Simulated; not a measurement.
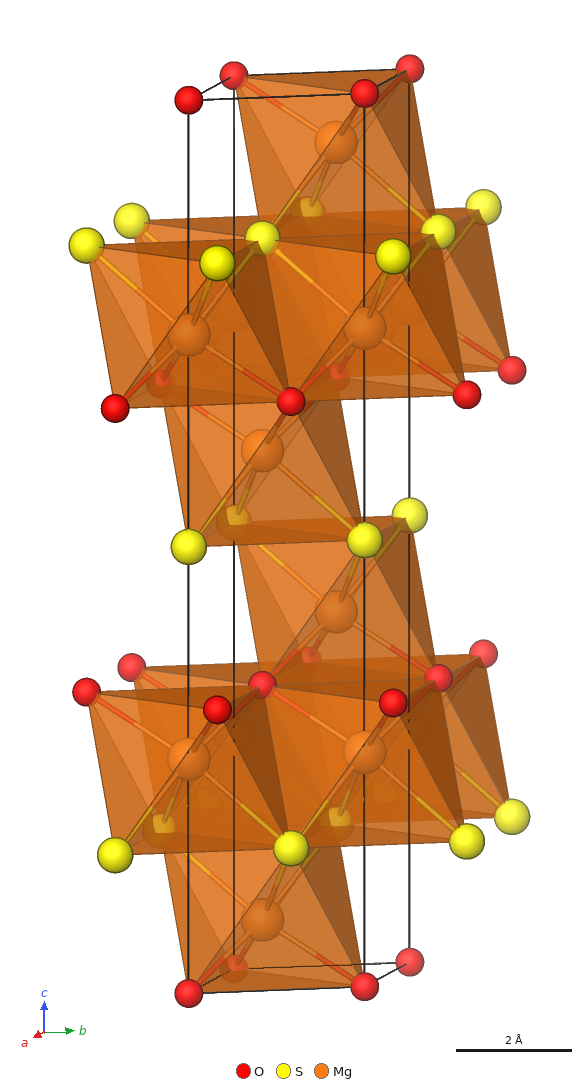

An orthographic polyhedral view of the structure, slightly off an axis. The frame is the conventional unit cell; atoms at its boundary are shown with their periodic copies. Some neighbours outside the box are added.

Mg2SO, space group R-3m (No. 166), a = 3.186 Å, b = 3.186 Å, c = 15.731 Å, α = 90.00°, β = 90.00°, γ = 120.00°. Origin of the cell: a structure type filled with these elements by a generator (whether the compound takes this form wasn't checked). The cell was then strained or its atoms displaced on purpose. The program was used for an electronic-structure calculation on it.

This one geometry was computed with an electronic-structure code (DFT, plane waves, PAW) at three levels of theory: HSE06, r2SCAN and PBE. It was relaxed with r2SCAN and then strained.

### Which level gives the highest pressure at this volume, and what does that say about its equilibrium volume?

Highest: PBE (22.7 GPa), which points to the largest equilibrium volume. Lowest, with the smallest volume: HSE06 (19.5 GPa). Levels within 0.5 GPa of each other can't be told apart.

### How does the band gap change with the level of theory?

PBE: a gap of 1.23 eV, direct; r2SCAN: a gap of 1.86 eV, direct; HSE06: a gap of 2.32 eV, direct.

### Collect the results in a table.

| level | cutoff (eV) | k-mesh of the run's cell | gap (eV) | pressure (GPa) |
| --- | --- | --- | --- | --- |
| HSE06 | 420 | 6×6×6 | 2.32 | 19.5 |
| r2SCAN | 500 | 10×10×10 | 1.86 | 20.1 |
| PBE | 420 | 10×10×10 | 1.23 | 22.7 |

Gaps are taken on the k-mesh, the band path or extra points of each run.

Wall-clock times with 4 atoms in the input: PBE single point, 1.9 s; r2SCAN single point, 4.2 s; HSE06 single point, 47 s. They ran on 4 threads (processor not recorded). Each time covers all that its run computed. The program was a development build.
